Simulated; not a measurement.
# Bi: a trial structure relaxed

Where does this trial cell of Bi go when cell and atoms are let free?

Computed with an electronic-structure code (DFT PBE, scalar-relativistic, plane waves, PAW, unless a step's input says otherwise).

## 1. The system as given

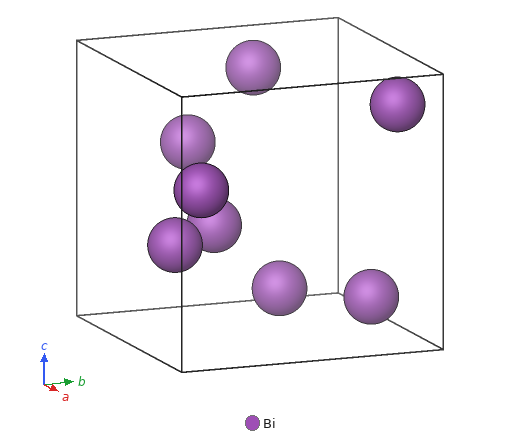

The starting structure, seen slightly off an axis (bismuth purple). Atoms on the faces are drawn again on the opposite ones. The cell drawn here is the conventional one.

Structure file:

```cif
data_structure
_symmetry_space_group_name_H-M 'P 1'
_symmetry_Int_Tables_number 1
_cell_length_a 6.9605
_cell_length_b 6.9605
_cell_length_c 6.9605
_cell_angle_alpha 109.471
_cell_angle_beta 109.471
_cell_angle_gamma 109.471
_cell_volume 259.59
loop_
_atom_site_label
_atom_site_type_symbol
_atom_site_fract_x
_atom_site_fract_y
_atom_site_fract_z
_atom_site_occupancy
Bi1 Bi 0.75000 0.75000 0.75000 1
Bi2 Bi 0.50000 0.00000 0.75000 1
Bi3 Bi 0.00000 0.75000 0.50000 1
Bi4 Bi 0.75000 0.50000 0.00000 1
```

A structure generator made this guess: 3-connected net of one element (I4_132, No. 214). The dimensions are guesses.

## 2. The guess as it stands, on a coarse mesh

input.yaml

```yaml
crystal:
  lattice:
    - [-4.01862926, 4.01862926, 4.01862926]
    - [4.01862926, -4.01862926, 4.01862926]
    - [4.01862926, 4.01862926, -4.01862926]
  atoms:
    - { symbol: Bi, position: [0.75, 0.75, 0.75] }
    - { symbol: Bi, position: [0.5, 0.0, 0.75] }
    - { symbol: Bi, position: [0.0, 0.75, 0.5] }
    - { symbol: Bi, position: [0.75, 0.5, 0.0] }
basis:
  ecutwfc: 420
kpoints:
  mp_grid: { grid: [4, 4, 4] }
hamiltonian:
  xc: pbe
scf:
  occupations: { method: gaussian, width: 0.1 }
  lower_state_search: "off"
output:
  forces: true
  stress: true
  eigenvalues: true
```

On the command line:

```sh
$ dft run input.yaml --threads 1 --pin off --max-ram 2560MiB --backend cpu --events-out ev --progress --plain --runs-dir out
```

Output, cut to the lines that bear on the results:

```text
[...]
SCF converged after 6 iterations
Free energy (F): -49582.842157 eV
[...]
E sigma→0 (E₀):  -49582.833358 eV
Entropy (-TS):   -0.017599 eV (-4.400 meV/atom)
Fermi energy:    3.073322 eV
[...]
--- Forces (eV/Å), atoms counted from 1 ---
  atom   1  Bi    -0.00000000    -0.00000000     0.00000000
  atom   2  Bi     0.00000000     0.00000000     0.00000000
  atom   3  Bi    -0.00000000     0.00000000     0.00000000
  atom   4  Bi     0.00000000    -0.00000000    -0.00000000
[...]
--- Stress (GPa, compression-positive) ---
        4.197313       0.000000      -0.000000
        0.000000       4.197313      -0.000000
        0.000000       0.000000       4.197313
  P = ⅓ Tr σ = 4.1973 GPa (41.973 kbar)
--- Band table (eV; the first three rows and the last of 8) ---
[...]
```

It took 4.8 s on 1 thread of Arm Neoverse V1, shared host; peak memory 0.39 GiB.

Read-out: pressure 4.2 GPa, largest force 0.00 eV/Å, gap on this mesh none (metal). A guess like this is first relaxed loosely on the coarse mesh.

## 3. Coarse relaxation

Edit input.yaml of step 2 so:

```diff
@@ -23 +23,6 @@
   eigenvalues: true
+relax:
+  adjacent_minimum: "off"
+  f_tol: 0.04
+  max_steps: 70
+  cell: { stress_tol: 0.4 }
```

On the command line:

```sh
$ dft run input.yaml --threads 1 --pin off --max-ram 2560MiB --backend cpu --events-out ev --progress --plain --runs-dir out
```

Output:

```text
Warning: RAYON_NUM_THREADS=1 ignored (pool sized by the plan → 1); use --threads N
Engine: dft, aarch64-unknown-linux-gnu
Pseudopotentials: kind: paw
Pseudopotential: Bi, paw, valence charge 15, recommended cutoff 420 eV (normal), Bi.paw
Functional definition: PBE
  parameter kappa = 0.804
  parameter beta = 0.06672455060314922
  exchange = pbe_x(kappa = kappa, mu = beta*pi^2/3)
  correlation = pbe_c(beta = beta)
Crystal: 4 atoms, lattice volume = 259.594 Å³
Basis set: ecut = 420 eV, 5089 PW (Γ), exchange–correlation on 96×96×96 points (8 copies of the dense FFT grid, shifted against one another)
Bands: 36, of which v1, the nominal top of the filled ones, is band 30 counted from 1 (29 counted from 0)
Symmetry: 24 space group operations
Space group: I4132 (ITA 214), of the structure as read, at distance tolerance 6.4e-5 Å
k-points: 8 of 64
Non-local potential: Bi, projectors of the file, l = 0: 2, l = 1: 2, l = 2: 2, l = 3: 2
PAW form: soft (Blöchl's): semilocal exchange-correlation on the pseudo side does not see the compensation charge
PAW one-centre angular grid: Bi, 590 points (default); XC on 64 Gauss nodes
Initial density: superposition of atomic densities (neutral atoms: chi_scale 0, normalization atom), corrected by the library's trained network
Initial wavefunctions: pseudopotential atomic-orbital guess
Functional: x = pbe(κ = 0.804, μ = 0.2195149727645171), c = pbe(β = 0.06672455060314922)
SCF iter   1: F=—  HF=-49582.840365 eV  |F-HF|=—  |Δ(HF+E_count)|=         —  Δρ=2.25e-3  dr2=2.56e-2  ethr=1.77e-3  ⟨swp⟩=6.4  Hψ=1157  notcnv=0
preconditioner: auto → LDOS  [metal: Δε(μ)=0.077 eV  Ē_g=7.987 eV  σ=0.100 eV  W_gap=0.39  n_scr=42 (ndim 8)  ℏωp=10.3 eV  f_vac=0.366  D(μ)=3.37/eV (n_scr^D=12)  β→1.0]
SCF iter   2: F=—  HF=-49582.841336 eV  |F-HF|=—  |Δ(HF+E_count)|=   9.71e-4  Δρ=7.06e-4  dr2=9.82e-4  ethr=4.27e-5  ⟨swp⟩=2.0  Hψ=456  notcnv=0  defer=7
SCF iter   3: F=—  HF=-49582.842340 eV  |F-HF|=—  |Δ(HF+E_count)|=   1.00e-3  Δρ=2.26e-4  dr2=2.16e-4  ethr=1.64e-6  ⟨swp⟩=2.0  Hψ=525  notcnv=0  defer=7
SCF iter   4: F=—  HF=-49582.842292 eV  |F-HF|=—  |Δ(HF+E_count)|=   4.84e-5  Δρ=9.53e-5  dr2=1.57e-5  ethr=3.59e-7  ⟨swp⟩=2.0  Hψ=516  notcnv=0  defer=7
SCF iter   5: F=—  HF=-49582.842157 eV  |F-HF|=—  |Δ(HF+E_count)|=   1.35e-4  Δρ=1.22e-5  dr2=3.14e-7  ethr=2.62e-8  ⟨swp⟩=2.0  Hψ=516  notcnv=0  defer=7
SCF iter   6: F=-49582.842157 eV  HF=-49582.842157 eV  |F-HF|=8.86e-9  |Δ(HF+E_count)|=   6.26e-7  Δρ=1.60e-6  dr2=5.61e-9  ethr=1.67e-10  ⟨swp⟩=11.9  Hψ=1401  notcnv=0
SCF 1 converged in 6 iterations: F = -49582.842157 eV  dr2 = 5.61e-9
relax step   1: F+E_penalty+E_count = -49582.84215736 eV  Δ(F+E_penalty+E_count) = +0.000e0 eV  max|allowed force component| = 6.592e-17 eV/Å  Δτ_max = 0.0000 Å  P = +4.197 GPa  Ω = 259.594 Å³  (6 SCF iters, dr2 threshold 1.00e-7 eV, accepted)
Crystal: 4 atoms, lattice volume = 299.440 Å³
Basis set: ecut = 420 eV, 5895 PW (Γ), exchange–correlation on 96×96×96 points (8 copies of the dense FFT grid, shifted against one another)
Initial density: handed on by an earlier stage of this run
Initial wavefunctions: those handed on with the density
iter 1 solved again at ethr=2.53e-5 eV; its pass at ethr=3.10e-3 eV (dr2=1.52e-2 eV) is discarded
SCF iter   1: F=—  HF=-49583.381737 eV  |F-HF|=—  |Δ(HF+E_count)|=         —  Δρ=1.57e-3  dr2=1.52e-2  ethr=2.53e-5  ⟨swp⟩=1.9  Hψ=1789  notcnv=0
preconditioner: auto → LDOS  [insulator: Δε(μ)=0.131 eV  Ē_g=7.449 eV  σ=0.100 eV  W_gap=0.52  n_scr=42 (ndim 8)  ℏωp=9.6 eV  f_vac=0.406  D(μ)=3.48/eV (n_scr^D=12)  ε∞_Penn≈2.7  β→1.0]
SCF iter   2: F=—  HF=-49583.378219 eV  |F-HF|=—  |Δ(HF+E_count)|=   3.52e-3  Δρ=5.30e-4  dr2=1.09e-3  ethr=2.53e-5  ⟨swp⟩=2.0  Hψ=380  notcnv=0
SCF iter   3: F=—  HF=-49583.378340 eV  |F-HF|=—  |Δ(HF+E_count)|=   1.21e-4  Δρ=2.41e-4  dr2=1.36e-4  ethr=1.81e-6  ⟨swp⟩=2.0  Hψ=526  notcnv=0
SCF iter   4: F=—  HF=-49583.378225 eV  |F-HF|=—  |Δ(HF+E_count)|=   1.15e-4  Δρ=7.01e-5  dr2=1.90e-5  ethr=2.27e-7  ⟨swp⟩=2.0  Hψ=526  notcnv=0
SCF iter   5: F=-49583.378218 eV  HF=-49583.378218 eV  |F-HF|=4.27e-7  |Δ(HF+E_count)|=   6.97e-6  Δρ=1.14e-5  dr2=3.27e-7  ethr=6.67e-10  ⟨swp⟩=6.2  Hψ=1614  notcnv=0
SCF 2 converged in 5 iterations: F = -49583.378218 eV  dr2 = 3.27e-7
relax step   2: F+E_penalty+E_count = -49583.37821847 eV  Δ(F+E_penalty+E_count) = -5.361e-1 eV  max|allowed force component| = 6.129e-17 eV/Å  Δτ_max = 0.0000 Å  P = +0.589 GPa  Ω = 299.440 Å³  energy of the carried Pulay correction = -3.956e-3 eV  (5 SCF iters, dr2 threshold 4.00e-7 eV, accepted)
Crystal: 4 atoms, lattice volume = 307.120 Å³
Basis set: ecut = 420 eV, 5979 PW (Γ), exchange–correlation on 96×96×96 points (8 copies of the dense FFT grid, shifted against one another)
iter 1 solved again at ethr=7.80e-7 eV; its pass at ethr=3.10e-3 eV (dr2=4.68e-4 eV) is discarded
SCF iter   1: F=—  HF=-49583.395041 eV  |F-HF|=—  |Δ(HF+E_count)|=         —  Δρ=2.34e-4  dr2=3.34e-4  ethr=7.80e-7  ⟨swp⟩=3.0  Hψ=1719  notcnv=0
preconditioner: auto → LDOS  [insulator: Δε(μ)=0.148 eV  Ē_g=7.375 eV  σ=0.100 eV  W_gap=0.59  n_scr=42 (ndim 8)  ℏωp=9.5 eV  f_vac=0.403  D(μ)=3.68/eV (n_scr^D=12)  ε∞_Penn≈2.7  β→1.0]
SCF iter   2: F=—  HF=-49583.394923 eV  |F-HF|=—  |Δ(HF+E_count)|=   1.18e-4  Δρ=7.90e-5  dr2=2.77e-5  ethr=5.56e-7  ⟨swp⟩=2.0  Hψ=363  notcnv=0
SCF iter   3: F=—  HF=-49583.394926 eV  |F-HF|=—  |Δ(HF+E_count)|=   2.26e-6  Δρ=3.78e-5  dr2=3.34e-6  ethr=4.62e-8  ⟨swp⟩=2.0  Hψ=526  notcnv=0
SCF iter   4: F=—  HF=-49583.394925 eV  |F-HF|=—  |Δ(HF+E_count)|=   4.22e-7  Δρ=1.01e-5  dr2=4.13e-7  ethr=5.57e-9  ⟨swp⟩=2.0  Hψ=526  notcnv=0
SCF iter   5: F=-49583.394925 eV  HF=-49583.394925 eV  |F-HF|=1.17e-8  |Δ(HF+E_count)|=   1.37e-7  Δρ=1.80e-6  dr2=7.38e-9  ethr=6.67e-10  ⟨swp⟩=7.1  Hψ=1218  notcnv=0
SCF 3 converged in 5 iterations: F = -49583.394925 eV  dr2 = 7.38e-9
relax step   3: F+E_penalty+E_count = -49583.39492515 eV  Δ(F+E_penalty+E_count) = -1.671e-2 eV  max|allowed force component| = 5.089e-17 eV/Å  Δτ_max = 0.0000 Å  P = +0.147 GPa  Ω = 307.120 Å³  energy of the carried Pulay correction = -4.655e-3 eV  (5 SCF iters, dr2 threshold 4.00e-7 eV, accepted)
Basis set: ecut = 420 eV, 5979 PW (Γ), exchange–correlation on 100×100×100 points (8 copies of the dense FFT grid, shifted against one another)
Initial wavefunctions: pseudopotential atomic-orbital guess (no wavefunctions were taken with the density)
iter 1 solved again at ethr=1.06e-6 eV; its pass at ethr=3.10e-3 eV (dr2=6.38e-4 eV) is discarded
SCF iter   1: F=—  HF=-49583.350634 eV  |F-HF|=—  |Δ(HF+E_count)|=         —  Δρ=8.02e-4  dr2=6.20e-4  ethr=1.06e-6  ⟨swp⟩=3.0  Hψ=1873  notcnv=0
preconditioner: auto → LDOS  [insulator: Δε(μ)=0.151 eV  Ē_g=7.350 eV  σ=0.100 eV  W_gap=0.60  n_scr=42 (ndim 8)  ℏωp=9.5 eV  f_vac=0.401  D(μ)=3.63/eV (n_scr^D=12)  ε∞_Penn≈2.7  β→1.0]
SCF iter   2: F=—  HF=-49583.398660 eV  |F-HF|=—  |Δ(HF+E_count)|=   4.80e-2  Δρ=1.32e-4  dr2=3.83e-4  ethr=1.03e-6  ⟨swp⟩=3.2  Hψ=482  notcnv=0
SCF iter   3: F=—  HF=-49583.396931 eV  |F-HF|=—  |Δ(HF+E_count)|=   1.73e-3  Δρ=1.00e-4  dr2=9.85e-5  ethr=6.38e-7  ⟨swp⟩=2.0  Hψ=332  notcnv=0
SCF iter   4: F=—  HF=-49583.398630 eV  |F-HF|=—  |Δ(HF+E_count)|=   1.70e-3  Δρ=3.24e-5  dr2=7.48e-6  ethr=1.64e-7  ⟨swp⟩=2.0  Hψ=338  notcnv=0
SCF iter   5: F=—  HF=-49583.398737 eV  |F-HF|=—  |Δ(HF+E_count)|=   1.07e-4  Δρ=8.86e-6  dr2=7.28e-8  ethr=1.25e-8  ⟨swp⟩=2.6  Hψ=582  notcnv=0
SCF iter   6: F=—  HF=-49583.398699 eV  |F-HF|=—  |Δ(HF+E_count)|=   3.79e-5  Δρ=1.70e-6  dr2=3.63e-8  ethr=1.21e-10  ⟨swp⟩=2.9  Hψ=583  notcnv=0
SCF iter   7: F=—  HF=-49583.398699 eV  |F-HF|=—  |Δ(HF+E_count)|=   5.79e-8  Δρ=5.36e-7  dr2=5.23e-9  ethr=6.06e-11  ⟨swp⟩=2.0  Hψ=334  notcnv=0
SCF iter   8: F=-49583.398699 eV  HF=-49583.398699 eV  |F-HF|=7.28e-12  |Δ(HF+E_count)|=  5.09e-10  Δρ=6.04e-8  dr2=6.98e-11  ethr=4.27e-12  ⟨swp⟩=7.1  Hψ=1086  notcnv=0
SCF 4 converged in 8 iterations: F = -49583.398699 eV  dr2 = 6.98e-11
relax step   4: F+E_penalty+E_count = -49583.39869946 eV  Δ(F+E_penalty+E_count) = -3.774e-3 eV  max|allowed force component| = 4.626e-17 eV/Å  Δτ_max = 0.0000 Å  P = +0.151 GPa  Ω = 307.120 Å³  stress off target by 1.51e-1 GPa  SCF on the basis re-selected at this cell (its energy is not comparable with the rows above)  (8 SCF iters)
basis re-selected at this cell: Δ(F+E_penalty+E_count) = -3.774e-3 eV, ΔP = +0.004 GPa vs the last step (what re-selecting the basis moved, of the pressure what is left beyond the Pulay correction that the steps carried, after the strain that the cell walked since its last selection, with what the two solves' SCF thresholds leave and, on support functions, any second-order correction that the steps lacked; it is no measure of the basis error at this ecutwfc). The dense FFT grid was sized anew with the basis: this SCF ran on 50×50×50 points, the steps before it on 48×48×48, so part of this shift can come from that change (see relax.cell in the input reference). This SCF's stress stands 1.51e-1 GPa from its target on what of the cell is left free (relax.cell.stress_tol is 4.00e-1 GPa) and its largest allowed force component is 4.63e-17 eV/Å (relax.f_tol is 4.00e-2 eV/Å): within both
SCF converged after 8 iterations
Free energy (F): -49583.398699 eV
Harris-Foulkes:  -49583.398699 eV  (|F-HF|=7.28e-12)
Internal energy: -49583.380254 eV  (E = F + TS)
E sigma→0 (E₀):  -49583.389477 eV
Entropy (-TS):   -0.018446 eV (-4.611 meV/atom)
Fermi energy:    1.813712 eV
--- Per-component energies (eV) ---
  E_band       = -891.989055
  E_kinetic    = 1206.791821
  E_local      = -10046.477938  (includes V_loc(G=0)·N_el)
  E_nonlocal   = 2237.193185
  E_hartree    = 3712.865638
  E_xc         = -600.311379
  E_vxc        = -570.406675  (∫ρ·V_xc dr)
  E_paw        = -42653.230128  (= ΣΔE_a)
  E_vpaw       = -1144.819722  (= ΣTr[D̂ρ^β])
  E_aug_tail   = -0.001741  (compensation charges beyond the density's cutoff)
  E_ewald      = -3440.209711
  E_smearing   = -0.018446  (= −TS)
  E_closure    = 0.000000  (closes the sum)
  Σ components = -49583.398699   (vs F -49583.398699, Δ=0.00e0)
--- Forces (eV/Å), atoms counted from 1 ---
  atom   1  Bi    -0.00000000    -0.00000000     0.00000000
  atom   2  Bi     0.00000000     0.00000000     0.00000000
  atom   3  Bi    -0.00000000     0.00000000     0.00000000
  atom   4  Bi     0.00000000     0.00000000     0.00000000
  max |Σ_I F_I| component: 1.01e-16 eV/Å
--- Stress (GPa, compression-positive) ---
        0.151420       0.000000       0.000000
        0.000000       0.151420       0.000000
        0.000000       0.000000       0.151420
  P = ⅓ Tr σ = 0.1514 GPa (1.514 kbar)
--- Band table (eV; the first three rows and the last of 8) ---
  k-point 0: bands = ["-20.9478", "-20.9478", "-20.8718", "-20.8718", "-20.8718", "-20.7617", "-20.6790", "-20.6790", "-20.6790", "-20.6564", "-20.6564", "-20.6564", "-20.6244", "-20.6244", "-20.5801", "-20.5801", "-20.5801", "-20.5344", "-20.5344", "-20.5344", "-10.2325", "-7.9140", "-7.9140", "-7.9140", "-1.1247", "-1.1247", "0.9452", "0.9452", "0.9452", "2.0998", "2.0998", "2.0998", "2.7841", "4.8082", "6.5394", "6.5394"]
  k-point 1: bands = ["-20.9392", "-20.9389", "-20.8932", "-20.8745", "-20.8494", "-20.7760", "-20.6920", "-20.6906", "-20.6770", "-20.6664", "-20.6562", "-20.6481", "-20.6354", "-20.6283", "-20.5718", "-20.5661", "-20.5572", "-20.5424", "-20.5377", "-20.5302", "-10.0962", "-8.7370", "-7.9190", "-7.1553", "-1.1310", "-1.0191", "0.6414", "0.8611", "1.1888", "1.2076", "1.9587", "2.9761", "3.3904", "5.1868", "5.5472", "5.9290"]
  k-point 2: bands = ["-20.9273", "-20.9241", "-20.9101", "-20.8804", "-20.8328", "-20.7958", "-20.6961", "-20.6942", "-20.6846", "-20.6759", "-20.6623", "-20.6470", "-20.6356", "-20.6275", "-20.5516", "-20.5509", "-20.5502", "-20.5493", "-20.5437", "-20.5309", "-9.8658", "-9.2177", "-7.9241", "-6.8301", "-1.1330", "-0.8509", "0.1910", "0.7833", "0.9937", "1.4032", "2.1910", "2.7420", "4.4938", "4.6179", "5.2541", "6.2904"]
  k-point 7: bands = ["-20.9042", "-20.9042", "-20.9042", "-20.8559", "-20.8559", "-20.8559", "-20.7068", "-20.7068", "-20.6702", "-20.6702", "-20.6702", "-20.6426", "-20.6426", "-20.6426", "-20.5519", "-20.5433", "-20.5433", "-20.5433", "-20.5277", "-20.5277", "-9.2213", "-9.2213", "-9.2213", "-5.8585", "-1.0824", "-1.0824", "-1.0824", "1.4076", "2.0805", "2.0805", "2.0805", "3.1426", "3.1426", "3.1426", "6.0566", "6.0566"]
--- Relaxed structure (3 steps of the walk, 3 accepted, 1 SCFs on fresh bases) ---
  F+E_penalty+E_count = -49583.39869946 eV   max|allowed force component| = 4.626e-17 eV/Å   (the final SCF, on the basis selected at the relaxed cell)
  cell:  # Å, volume = 307.1205 Å³
    - [-4.250267354501752, 4.250267354501752, 4.250267354501752]
    - [4.250267354501752, -4.250267354501752, 4.250267354501752]
    - [4.250267354501752, 4.250267354501752, -4.250267354501752]
  atoms:
    - { symbol: Bi, position: [0.7499999999999998, 0.7499999999999998, 0.7499999999999998] }
    - { symbol: Bi, position: [0.5, 0.0, 0.75] }
    - { symbol: Bi, position: [0.0, 0.75, 0.5] }
    - { symbol: Bi, position: [0.75, 0.5, 0.0] }
```

It took 26 s on 1 thread of Arm Neoverse V1, shared host; peak memory 0.44 GiB.

Relaxation path:

| step | E - E(step 1) (eV/cell) | largest force component (eV/Å) | pressure (GPa) | volume (Å³) |
| --- | --- | --- | --- | --- |
| 1 | 0.0000 | 0.0000 | 4.20 | 259.59 |
| 2 | -0.5361 | 0.0000 | 0.59 | 299.44 |
| 3 | -0.5528 | 0.0000 | 0.15 | 307.12 |
| 4 | -0.5565 | 0.0000 | 0.15 | 307.12 |

Step 1 is the start. Step 4 repeats the geometry before it on a plane-wave basis chosen anew for that cell, so its energy need not be comparable with the rows above.

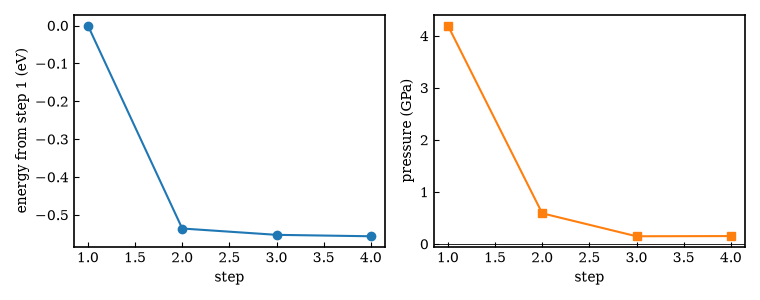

Energy and pressure along the relaxation.

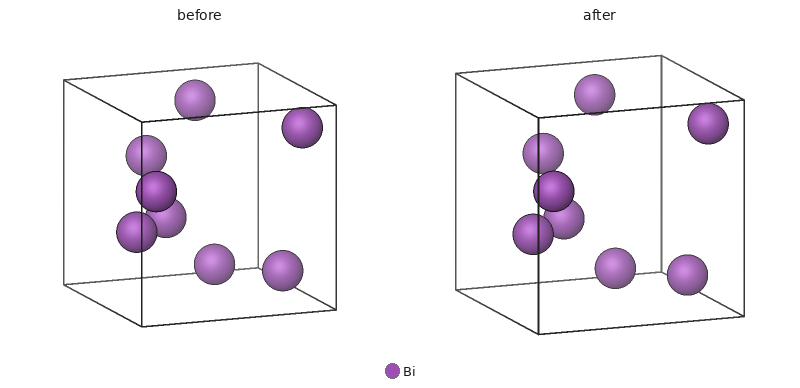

Before and after, at one scale.

Lengths and angles in the start's conventional setting:

|  | before | after | change |
| --- | --- | --- | --- |
| a (Å) | 8.037 | 8.501 | +5.8 % |
| b (Å) | 8.037 | 8.501 | +5.8 % |
| c (Å) | 8.037 | 8.501 | +5.8 % |
| volume (Å³/atom) | 64.90 | 76.78 | +18.3 % |
| shortest distance (Å) | 2.842 | 3.005 | +5.8 % |
| space group (0.01 Å) | I4_132 | I4_132 | same |

Forces and stress were held to the start's 24 operations: a distortion of lower symmetry was not tested.

(Part 1 of 2 ends here.)
